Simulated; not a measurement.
```cif
data_structure
_symmetry_space_group_name_H-M 'P 1'
_symmetry_Int_Tables_number 1
_cell_length_a 3.4930
_cell_length_b 3.4930
_cell_length_c 3.4930
_cell_angle_alpha 90.000
_cell_angle_beta 90.000
_cell_angle_gamma 90.000
_cell_volume 42.62
loop_
_atom_site_label
_atom_site_type_symbol
_atom_site_fract_x
_atom_site_fract_y
_atom_site_fract_z
_atom_site_occupancy
Eu1 Eu 0.00000 0.00000 0.00000 1
```

Space group Pm-3m; no Hubbard U on the f states and no spin–orbit coupling; spin-polarised.

Method: DFT, PBEsol, PAW with the program's default frozen-core files, scalar-relativistic.

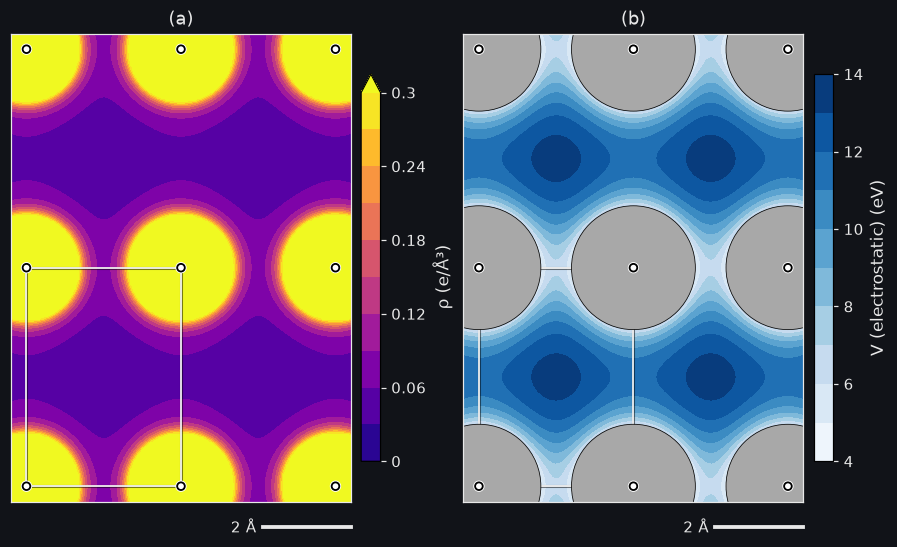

Eu. (a) valence charge density (pseudo); (b) electrostatic potential (local pseudopotential plus Hartree) felt by an electron on the (110) plane of the conventional cell. Circles mark the nuclei in the plane (Eu). Grey discs cover the atomic cores in the potential map.

Describe what can be read from this map.

- The plane passes through Eu nuclei.
- Eu–Eu (3.49 Å): ρ is about 0.08 e/Å³ halfway.
- Between the atoms the lowest density in this plane is 0.05 e/Å³.
- Outside the cores the potential energy rises away from the atoms and is highest about 3.0 Å from the nearest atoms; its zero is arbitrary.

Does the calculation give a band gap?

It is gapless in this calculation (a metal or semimetal).

Timing: the run behind this took 8.6 s of wall time on one thread of Arm Neoverse V2. Command: `dft run input.yaml --threads 1 --pin off --max-ram 3072MiB --backend cpu --events-out ev --progress --plain --runs-dir out`. The host was shared, and the program was a development build.
